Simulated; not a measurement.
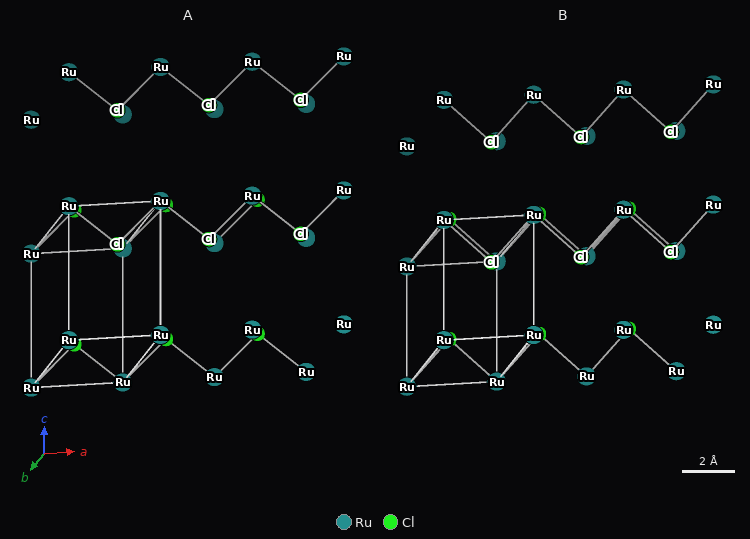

Two geometries of solid RuCl₂ (built on the CdI2 type), drawn at one scale. One is the start of a relaxation, the other its converged end. A ball-and-stick model of the cell of the calculation, repeated 3 × 1 × 2 with one cell outlined, seen from a free direction.

Level of theory: DFT PBE, scalar-relativistic, plane waves, PAW. (plane-wave cutoff 420 eV; k-point mesh 12 × 12 × 6; occupations gaussian; smearing width 0.05 eV; no spin polarisation; cell and atoms relaxed; force threshold 0.01 eV/Å; at most 60 steps)

Which one is relaxed?

Structure A is the relaxed one. Over 8 accepted moves (10 points after the start) the energy falls by 111 meV per atom. The largest force component goes from 1.5 to 0.00036 eV/Å. Pressure: −4.68 GPa at the start and 0.00 GPa at the end. The SCF was repeated twice at an unchanged geometry on a basis and grid sized afresh for the cell, which shifted the energy by 0.6 meV per atom at most. The largest moves relative to the cell, 0.38 Å, are those of Cl atoms. Ru stays in place. The volume changes by +16.1 %, with a = b 3.526 → 3.599 Å (+2.1 %), c 5.689 → 6.342 Å (+11.5 %). Near-neighbour distances that change, for instance: Cl–Ru 2.490 → 2.411 Å. Bond angles that change, for instance: Cl–Ru–Cl 89.8° → 83.4°, Ru–Cl–Ru 90.2° → 96.6°, Cl–Ru–Cl 90.2° → 96.6°. The space group stays P-3m1 (No. 164).

Limits of the set-up: without a dispersion correction the spacing of layers or molecules that only dispersion holds together is unreliable.

Cost: the PBE cell relaxation behind this (3 atoms in its input) took 37 s (wall time) on 2 threads of Arm Neoverse V2, with a peak memory of 0.41 GiB. Launch command: `dft run input.yaml --threads 2 --pin off --max-ram 2662MiB --backend cpu --events-out ev --progress --plain --runs-dir out`. The host was shared, so the time is rough. The program was a development build.
